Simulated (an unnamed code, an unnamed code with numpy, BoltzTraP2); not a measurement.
# Band extrema and thermoelectric coefficients of K3SBr (invented, antiperovskite type), part 2 of 3

How do electrons and holes move in K3SBr (invented, antiperovskite type)? Find the band edges, their curvature and the transport coefficients against doping.

unnamed code; DFT PBE, scalar-relativistic, plane waves, PAW.

So far, gap on the ground-state mesh (eV): step 2 (a first look on a coarse mesh) 1.62; step 3 (relaxing cell and atoms, smearing width 0.02 eV) 1.73; step 4 (relaxing cell and atoms, k-mesh 6×6×6, smearing width 0.02 eV) 1.73. The relaxed cell has a = 5.994 Å (conventional setting).

### 6. Band mesh and path

A mesh of 8×8×8 points at fixed density shows where the extrema lie and feeds the interpolation.

Contents of input.yaml:

```yaml
crystal:
  lattice:
    - [5.9943754532, 0.0, 0.0]
    - [0.0, 5.9943754532, 0.0]
    - [0.0, 0.0, 5.9943754532]
  atoms:
    - { symbol: Br, position: [0.0, 0.0, 0.0] }
    - { symbol: S, position: [0.5, 0.5, 0.5] }
    - { symbol: K, position: [0.5, 0.5, 0.0] }
    - { symbol: K, position: [0.5, 0.0, 0.5] }
    - { symbol: K, position: [0.0, 0.5, 0.5] }
kpoints:
  mp_grid: { grid: [6, 6, 6] }
  band_path:
    path:
      - [[0.0, 0.0, 0.0], [0.0, 0.5, 0.0], [0.5, 0.5, 0.0], [0.0, 0.0, 0.0], [0.5, 0.5, 0.5], [0.0, 0.5, 0.0]]
      - [[0.5, 0.5, 0.5], [0.5, 0.5, 0.0]]
    npoints: 8
hamiltonian:
  xc: pbe
scf:
  occupations: { method: gaussian, width: 0.01 }
  n_extra_bands: 11
output:
  eigenvalues: true
  boltztrap: { nscf_kmesh: [8, 8, 8] }
checkpoint:
  read: start.run
  write: ck
  compress: false
  write_wavefunctions: false
  write_every: 100000
```

Command:

```sh
> dft run input.yaml --threads 4 --pin off --max-ram 9216MiB --backend cpu --events-out ev --progress --plain --runs-dir out
```

Numbers of over 12 decimals in the logs are rounded to 6 here.

The log of the run:

```text
Warning: checkpoint.read: basis.xc_grid differs: saved 2, current 1 (points along each axis for each point of the dense box; where the key is left out runs that use forces, runs that use the stress, dielectric runs by a finite field, finite-displacement phonons, runs of phonons.displacement_patterns under a GGA or a meta-GGA, phonons by method: dfpt, dielectric runs by the response, runs on support functions, runs on [...]
[...]
Crystal: 5 atoms, lattice volume = 215.393 Å³
Basis set: ecut = 420 eV, 4169 PW (Γ)
Bands: 31, of which v1, the nominal top of the filled ones, is band 20 counted from 1 (19 counted from 0)
Symmetry: 48 space group operations
[...]
k-points: 20 of 216
[...]
SCF iter   3: F=-8304.711839 eV  HF=-8304.711839 eV  |F-HF|=4.11e-9  |Δ(HF+E_count)|=   3.31e-9  Δρ=9.91e-7  dr2=1.64e-9  ethr=1.25e-11  ⟨swp⟩=1.0  Hψ=1685  notcnv=0
SCF 1 converged in 3 iterations: F = -8304.711839 eV  dr2 = 1.64e-9
[...]
NSCF: frozen V_eff on 50 k-points
[...]
SCF converged after 3 iterations
Free energy (F): -8304.711839 eV
[...]
Internal energy: -8304.711839 eV  (E = F + TS)
E sigma→0 (E₀):  -8304.711839 eV
Fermi energy:    2.465067 eV
[...]
--- Band table (eV; the first three rows and the last of 20) ---
  k-point 0: bands = [... 16 lower, -0.1780, 1.6023, 1.6023, 1.6023, 3.3277, 5.5247, 5.5247, 6.4254, ... 7 higher]
  k-point 1: bands = [... 16 lower, -0.1780, 1.3936, 1.5802, 1.5802, 3.5851, 5.6154, 5.6587, 6.4988, ... 7 higher]
  k-point 2: bands = [... 16 lower, -0.1778, 1.0408, 1.5371, 1.5371, 4.1790, 5.5730, 6.0094, 6.6854, ... 7 higher]
  k-point 19: bands = [... 16 lower, -0.2690, 0.8062, 0.8062, 0.8062, 6.2252, 6.2770, 6.2770, 6.2770, ... 7 higher]
```

Run time: 5.7 s. Hardware: 4 threads of Arm Neoverse V2, shared host; peak memory 0.52 GiB.

This step gave:

- free energy: -8304.7118 eV
- energy per atom: -1660.9424 eV
- gap on the ground-state mesh: 1.725 eV
- direct gap on the ground-state mesh: 1.725 eV

The electronic bands at the labelled points (eV, zero at the Fermi level of the run; v1 is the highest filled band, c1 the lowest empty one):

| point | v4 | v3 | v2 | v1 | c1 | c2 | c3 | c4 |
| --- | --- | --- | --- | --- | --- | --- | --- | --- |
| Γ | -2.64 | -0.86 | -0.86 | -0.86 | 0.86 | 3.06 | 3.06 | 3.96 |
| X | -2.64 | -1.58 | -0.95 | -0.95 | 2.26 | 2.73 | 3.81 | 4.35 |
| M | -2.65 | -1.52 | -1.52 | -1.00 | 2.86 | 3.34 | 3.79 | 3.79 |
| Γ | -2.64 | -0.86 | -0.86 | -0.86 | 0.86 | 3.06 | 3.06 | 3.96 |
| R | -2.73 | -1.66 | -1.66 | -1.66 | 3.76 | 3.81 | 3.81 | 3.81 |
| X | -2.64 | -1.58 | -0.95 | -0.95 | 2.26 | 2.73 | 3.81 | 4.35 |
| jump to R | -2.73 | -1.66 | -1.66 | -1.66 | 3.76 | 3.81 | 3.81 | 3.81 |
| M | -2.65 | -1.52 | -1.52 | -1.00 | 2.86 | 3.34 | 3.79 | 3.79 |

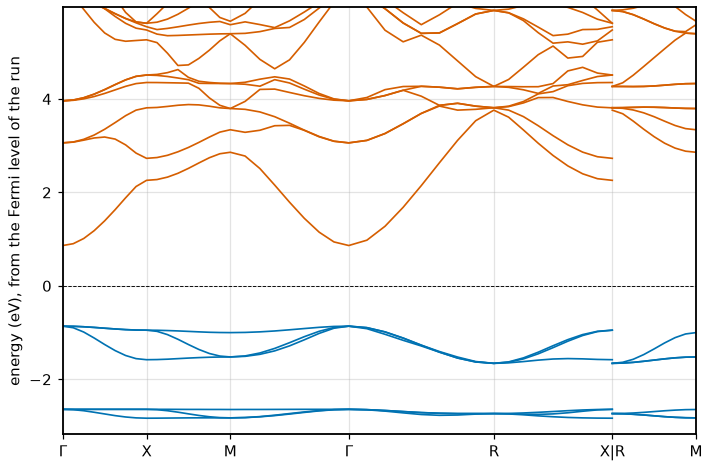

Electronic bands along the path; lines of filled and empty bands in two colours.

The path shows a direct gap of 1.73 eV (valence top at Γ, conduction bottom at Γ).

### 7. Curvature at the band edges

The curvature is taken from levels at small steps around each extremum, in 13 directions and at two step lengths.

input.yaml, the sections that differ from step 6:

```yaml
kpoints:
  mp_grid: { grid: [6, 6, 6] }
output:
  eigenvalues: true
  eigenstates:
    kpoints:
      - [0.0, 0.0, 0.0]
      - [0.007632276, 0.0, 0.0]
      - [0.0, 0.007632276, 0.0]
      - [0.0, 0.0, 0.007632276]
      - [0.005396834, 0.005396834, 0.0]
      - [0.005396834, -0.005396834, 0.0]
      - [0.005396834, 0.0, 0.005396834]
      - [0.005396834, 0.0, -0.005396834]
      [... 98 more points cut here ...]
# crystal, hamiltonian, scf, checkpoint: as in step 6
```

The log of the run:

```text
[...]
Crystal: 5 atoms, lattice volume = 215.393 Å³
Basis set: ecut = 420 eV, 4169 PW (Γ)
Bands: 31, of which v1, the nominal top of the filled ones, is band 20 counted from 1 (19 counted from 0)
Symmetry: 48 space group operations
[...]
k-points: 20 of 216
[...]
SCF iter   3: F=-8304.711839 eV  HF=-8304.711839 eV  |F-HF|=4.11e-9  |Δ(HF+E_count)|=   3.31e-9  Δρ=9.91e-7  dr2=1.64e-9  ethr=1.25e-11  ⟨swp⟩=1.0  Hψ=1685  notcnv=0
SCF 1 converged in 3 iterations: F = -8304.711839 eV  dr2 = 1.64e-9
[...]
SCF converged after 3 iterations
Free energy (F): -8304.711839 eV
[...]
Internal energy: -8304.711839 eV  (E = F + TS)
E sigma→0 (E₀):  -8304.711839 eV
Fermi energy:    2.465067 eV
[...]
--- Band table (eV; the first three rows and the last of 20) ---
  k-point 0: bands = [... 16 lower, -0.1780, 1.6023, 1.6023, 1.6023, 3.3277, 5.5247, 5.5247, 6.4254, ... 7 higher]
  k-point 1: bands = [... 16 lower, -0.1780, 1.3936, 1.5802, 1.5802, 3.5851, 5.6154, 5.6587, 6.4988, ... 7 higher]
  k-point 2: bands = [... 16 lower, -0.1778, 1.0408, 1.5371, 1.5371, 4.1790, 5.5730, 6.0094, 6.6854, ... 7 higher]
  k-point 19: bands = [... 16 lower, -0.2690, 0.8062, 0.8062, 0.8062, 6.2252, 6.2770, 6.2770, 6.2770, ... 7 higher]
```

Elapsed: 8.6 s, on 4 threads; peak memory 0.62 GiB.

Numbers from this step:

```yaml
gap: 1.725 eV
least_direct_gap_at_the_extrema: 1.725 eV
```

Principal masses from central differences at 0.008 and 0.03 1/Å; none where several bands meet, where no mass tensor could be fitted or where the gap at the point is too small for a parabola. Band extrema:

| band | point | k1 | k2 | k3 | valleys in the zone | degeneracy | E - E_VBM (eV) | direct gap there (eV) | m1 (m_e) | m2 (m_e) | m3 (m_e) | DOS mass of one valley (m_e) | conductivity mass (m_e) | non-parabolicity (1/eV) |
| --- | --- | --- | --- | --- | --- | --- | --- | --- | --- | --- | --- | --- | --- | --- |
| conduction | Γ | 0 | 0 | 0 | 1 | 1 | 1.725 | 1.725 | 0.408 | 0.408 | 0.408 | 0.408 | 0.408 | - |
| valence | Γ | 0 | 0 | 0 | 1 | 3 | 0 | 1.725 | - | - | - | - | - | - |

Cartesian directions of the cell. Directional masses, by row:

| band | point | branch from the edge | offset from the edge (eV) | m along 100 (m_e) | m along 010 (m_e) | m along 001 (m_e) | m along 110 (m_e) | m along 101 (m_e) | m along 011 (m_e) | m along 111 (m_e) |
| --- | --- | --- | --- | --- | --- | --- | --- | --- | --- | --- |
| conduction | Γ | 1 | 0 | 0.408 | 0.408 | 0.408 | 0.408 | 0.408 | 0.408 | 0.408 |
| valence | Γ | 1 | 0 | 4.76 | 4.76 | 4.76 | 4.76 | 4.76 | 4.76 | 1.48 |
| valence | Γ | 2 | 0 | 4.76 | 4.76 | 4.76 | 1.1 | 1.1 | 1.1 | 1.48 |
| valence | Γ | 3 | 0 | 0.469 | 0.469 | 0.469 | 0.702 | 0.702 | 0.702 | 0.839 |

The band alignment (eV, zero at the valence-band maximum):

|  | energy (eV) |
| --- | --- |
| conduction Γ | 1.73 |
| valence Γ | 0.00 |
| valence Γ | 0.00 |
| valence Γ | 0.00 |

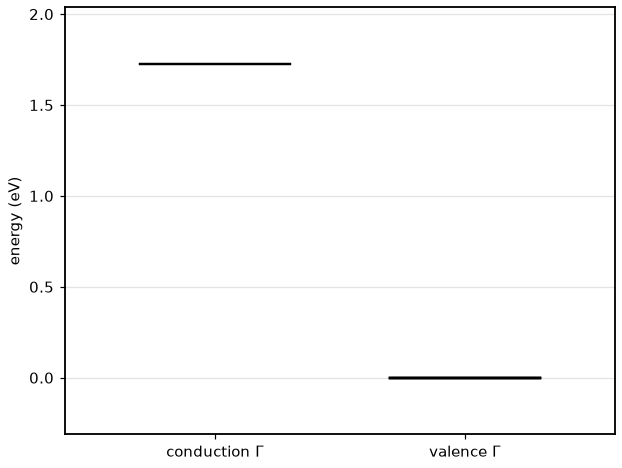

Band alignment.

The refined gap is 1.725 eV, within a few meV of the value on the ground-state mesh. The valence top is threefold here, which spin–orbit coupling would split.

### 8. Transport from the interpolated bands

The bands are interpolated by star functions and summed on a fine mesh. With rigid bands and one relaxation time τ, the Seebeck coefficient is free of τ and the conductivities scale with it.

This step: DFT PBE, scalar-relativistic, plane waves, PAW (unnamed code with numpy post-processing).

Numbers from this step:

```
hole density-of-states mass at 300 K     : 5.79 m_e, all valleys
electron density-of-states mass at 300 K : 0.436 m_e, all valleys; rough where light
gap used                                 : 1.725 eV
```

Rigid bands, constant relaxation time; rows that the mesh does not resolve are left out; x, y and z agree. Transport, by row, the first 40 of 48 rows:

| T (K) | doping (cm^-3, + holes) | mu - E_VBM (eV) | S x (uV/K) | sigma/tau x (1/(Ω m s)) | kappa_e/tau x (W/(m K s)) | S² sigma/tau x (W/(m K² s)) | R_H, B along z (cm³/C) | Lorenz number (1e-8 V²/K²) | conductivity mass (m_e) | minority/majority carriers | mean S with tau ~ 1/DOS (uV/K) |
| --- | --- | --- | --- | --- | --- | --- | --- | --- | --- | --- | --- |
| 300 | -1.00e21 | 2.422 | -15.6 | 4.33e19 | 3.17e14 | 1.05e10 | -0.00623 | 2.44 | 0.65 | 7.30e-42 | -4.8 |
| 300 | -3.00e20 | 2.075 | -29.7 | 1.63e19 | 1.18e14 | 1.44e10 | -0.0209 | 2.4 | 0.518 | 1.60e-35 | -14 |
| 300 | -1.00e20 | 1.899 | -59.4 | 6.06e18 | 4.17e13 | 2.14e10 | -0.0625 | 2.29 | 0.465 | 4.40e-32 | -33.1 |
| 300 | -3.00e19 | 1.798 | -119.1 | 1.89e18 | 1.18e13 | 2.68e10 | -0.209 | 2.09 | 0.447 | 7.30e-30 | -82.8 |
| 300 | -1.00e19 | 1.746 | -195.9 | 6.39e17 | 3.72e12 | 2.45e10 | -0.624 | 1.94 | 0.441 | 1.60e-28 | -152.5 |
| 300 | -3.00e18 | 1.706 | -292.9 | 1.93e17 | 1.08e12 | 1.65e10 | -2.08 | 1.86 | 0.439 | 2.50e-27 | -245.4 |
| 300 | -1.00e18 | 1.676 | -385.5 | 6.43e16 | 3.55e11 | 9.55e9 | -6.24 | 1.84 | 0.438 | 2.50e-26 | -336.6 |
| 300 | -1.00e17 | 1.615 | -583 | 6.43e15 | 3.53e10 | 2.19e9 | -62.4 | 1.83 | 0.438 | 2.60e-24 | -533.3 |
| 300 | 1.00e17 | 0.211 | 934.4 | 1.54e15 | 8.97e9 | 1.34e9 | 25.7 | 1.95 | 1.84 | 2.60e-24 | 859.7 |
| 300 | 1.00e18 | 0.1514 | 736 | 1.54e16 | 8.97e10 | 8.31e9 | 2.57 | 1.95 | 1.84 | 2.60e-26 | 661.3 |
| 300 | 3.00e18 | 0.123 | 641.3 | 4.60e16 | 2.69e11 | 1.89e10 | 0.854 | 1.95 | 1.84 | 2.90e-27 | 566.7 |
| 300 | 1.00e19 | 0.0917 | 537.8 | 1.54e17 | 8.97e11 | 4.44e10 | 0.255 | 1.95 | 1.84 | 2.60e-28 | 463.2 |
| 300 | 3.00e19 | 0.0628 | 443.7 | 4.61e17 | 2.69e12 | 9.07e10 | 0.0835 | 1.95 | 1.84 | 2.80e-29 | 369.2 |
| 300 | 1.00e20 | 0.03 | 342 | 1.54e18 | 8.97e12 | 1.80e11 | 0.0237 | 1.95 | 1.83 | 2.40e-30 | 268 |
| 300 | 3.00e20 | -0.0027 | 253 | 4.59e18 | 2.67e13 | 2.94e11 | 0.0067 | 1.94 | 1.84 | 2.20e-31 | 181.2 |
| 300 | 1.00e21 | -0.0464 | 165.7 | 1.48e19 | 8.44e13 | 4.08e11 | 0.00119 | 1.9 | 1.9 | 1.20e-32 | 109.8 |
| 600 | -1.00e21 | 2.417 | -31.1 | 4.32e19 | 6.26e14 | 4.18e10 | -0.00625 | 2.42 | 0.653 | 5.80e-21 | -10.1 |
| 600 | -3.00e20 | 2.067 | -58.6 | 1.61e19 | 2.21e14 | 5.52e10 | -0.0209 | 2.28 | 0.525 | 1.70e-17 | -28.6 |
| 600 | -1.00e20 | 1.886 | -110.2 | 5.92e18 | 7.40e13 | 7.19e10 | -0.0626 | 2.08 | 0.476 | 1.70e-15 | -70.2 |
| 600 | -3.00e19 | 1.77 | -192.3 | 1.84e18 | 2.13e13 | 6.81e10 | -0.209 | 1.92 | 0.459 | 5.30e-14 | -145.1 |
| 600 | -1.00e19 | 1.696 | -279.7 | 6.20e17 | 6.91e12 | 4.85e10 | -0.626 | 1.86 | 0.454 | 6.60e-13 | -229.5 |
| 600 | -3.00e18 | 1.628 | -380.8 | 1.87e17 | 2.05e12 | 2.71e10 | -2.09 | 1.83 | 0.453 | 8.20e-12 | -329.3 |
| 600 | -1.00e18 | 1.569 | -474.7 | 6.23e16 | 6.81e11 | 1.40e10 | -6.25 | 1.82 | 0.452 | 7.60e-11 | -422.8 |
| 600 | -1.00e17 | 1.45 | -672.8 | 6.24e15 | 6.80e10 | 2.82e9 | -62.5 | 1.82 | 0.452 | 7.80e-9 | -620.6 |
| 600 | 1.00e17 | 0.4841 | 1016 | 1.39e15 | 1.11e10 | 1.43e9 | 12.2 | 1.34 | 2.03 | 7.80e-9 | 986 |
| 600 | 1.00e18 | 0.365 | 817.2 | 1.39e16 | 1.11e11 | 9.25e9 | 1.22 | 1.34 | 2.03 | 7.80e-11 | 787.6 |
| 600 | 3.00e18 | 0.3082 | 722.6 | 4.16e16 | 3.33e11 | 2.17e10 | 0.407 | 1.34 | 2.03 | 8.60e-12 | 692.9 |
| 600 | 1.00e19 | 0.2458 | 618.9 | 1.38e17 | 1.11e12 | 5.31e10 | 0.122 | 1.34 | 2.03 | 7.70e-13 | 589.4 |
| 600 | 3.00e19 | 0.1888 | 524.3 | 4.15e17 | 3.33e12 | 1.14e11 | 0.0403 | 1.34 | 2.04 | 8.60e-14 | 495.1 |
| 600 | 1.00e20 | 0.1256 | 420.8 | 1.38e18 | 1.11e13 | 2.45e11 | 0.0118 | 1.33 | 2.04 | 7.60e-15 | 393 |
| 600 | 3.00e20 | 0.0661 | 326.9 | 4.12e18 | 3.30e13 | 4.41e11 | 0.00368 | 1.33 | 2.05 | 8.00e-16 | 302.8 |
| 600 | 1.00e21 | -0.0051 | 225.4 | 1.35e19 | 1.08e14 | 6.84e11 | 8.99e-4 | 1.34 | 2.09 | 6.00e-17 | 213.4 |
| 900 | -1.00e21 | 2.409 | -46.5 | 4.29e19 | 9.14e14 | 9.27e10 | -0.00627 | 2.37 | 0.657 | 6.90e-14 | -15.9 |
| 900 | -3.00e20 | 2.054 | -86.2 | 1.58e19 | 3.08e14 | 1.17e11 | -0.021 | 2.17 | 0.537 | 2.20e-11 | -45.3 |
| 900 | -1.00e20 | 1.862 | -150.4 | 5.74e18 | 1.02e14 | 1.30e11 | -0.0628 | 1.98 | 0.491 | 8.00e-10 | -102.7 |
| 900 | -3.00e19 | 1.725 | -240.8 | 1.78e18 | 2.98e13 | 1.03e11 | -0.209 | 1.86 | 0.475 | 1.60e-8 | -188.6 |
| 900 | -1.00e19 | 1.627 | -331.3 | 5.98e17 | 9.81e12 | 6.57e10 | -0.628 | 1.82 | 0.471 | 1.70e-7 | -277.5 |
| 900 | -3.00e18 | 1.529 | -433.6 | 1.80e17 | 2.93e12 | 3.39e10 | -2.09 | 1.81 | 0.469 | 2.00e-6 | -379.1 |
| 900 | -1.00e18 | 1.442 | -527.8 | 6.01e16 | 9.76e11 | 1.67e10 | -6.27 | 1.8 | 0.469 | 1.80e-5 | -473.1 |
| 900 | -1.00e17 | 1.263 | -725 | 6.03e15 | 1.09e11 | 3.17e9 | -62.6 | 2 | 0.468 | 0.0018 | -671.1 |

Mean of the diagonal. The Seebeck coefficient by p-type doping:

| p-type doping (cm^-3) | 300 K (μV/K) | 600 K (μV/K) | 900 K (μV/K) |
| --- | --- | --- | --- |
| 1.0e17 | 934 | 1016 | 1024 |
| 1.0e18 | 736 | 817 | 845 |
| 3.0e18 | 641 | 723 | 750 |
| 1.0e19 | 538 | 619 | 647 |
| 3.0e19 | 444 | 524 | 552 |
| 1.0e20 | 342 | 421 | 448 |
| 3.0e20 | 253 | 327 | 353 |
| 1.0e21 | 166 | 225 | 249 |

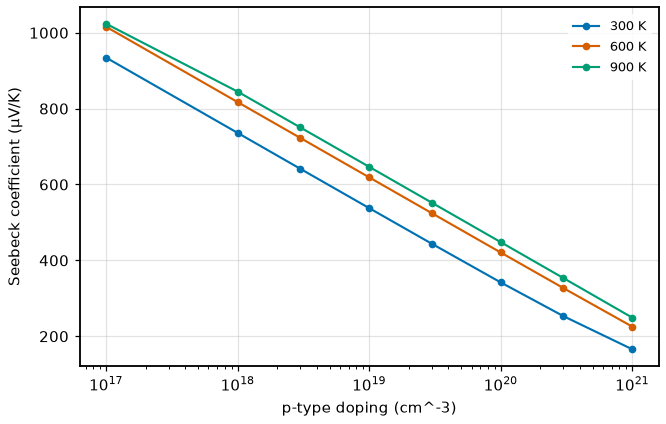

Seebeck coefficient against p-type doping.

The density of states has structure finer than the step of the table below, so its rows give means over 0.2 eV, whole bins alone (the curve runs from -1.5 to 3.22 eV). Peaks (eV: height): -0.68: 16.5, -0.44: 8.28, -0.40: 7.70, -0.12: 13.8.

The density of states by energy, zero at the valence-band maximum; means over each step:

| energy (eV) | density of states (states/eV/cell) |
| --- | --- |
| -1.0 | 0 |
| -0.8 | 1.97 |
| -0.6 | 10.2 |
| -0.4 | 6.36 |
| -0.2 | 8.69 |
| 0.0 | 2.75 |
| 0.2 | 0 |
| 0.4 | 0 |
| 0.6 | 0 |
| 0.8 | 0 |
| 1.0 | 0 |
| 1.2 | 0 |
| 1.4 | 0 |
| 1.6 | 0 |
| 1.8 | 0.104 |
| 2.0 | 0.254 |
| 2.2 | 0.398 |
| 2.4 | 0.558 |
| 2.6 | 0.722 |
| 2.8 | 0.902 |
| 3.0 | 1.13 |

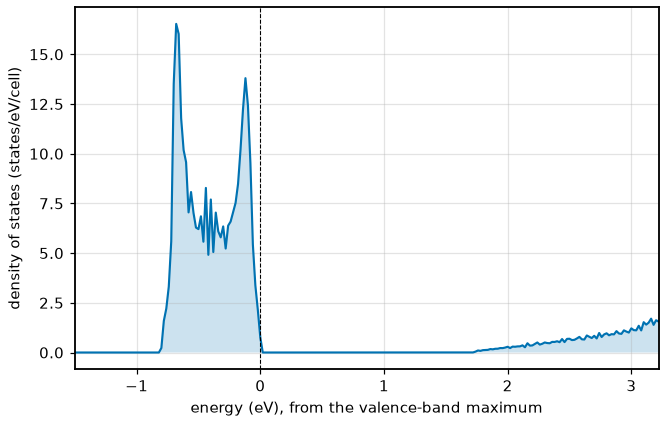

Density of states against energy.

Settings: bands on 8×8×8 points, 274 star functions (5 a point), sums on 55×55×55; no shift of the gap.

The thermal density-of-states mass of electrons, 0.44 mₑ, agrees with 0.41 mₑ from the curvature and the valley count.

(Part 2 of 3 ends here.)

[Launcher and loader lines and one remark on files are left out of these logs.]

[Logs are printed without paths, hosts, clocks, repeated set-up lines and the standing remarks that a program may print on its own settings, such as how far it seeks lower states.]

[Hosts, paths, dates, database ids (printed as entryN), source tags and the programs' standing remarks are cut or masked in the printed files.]
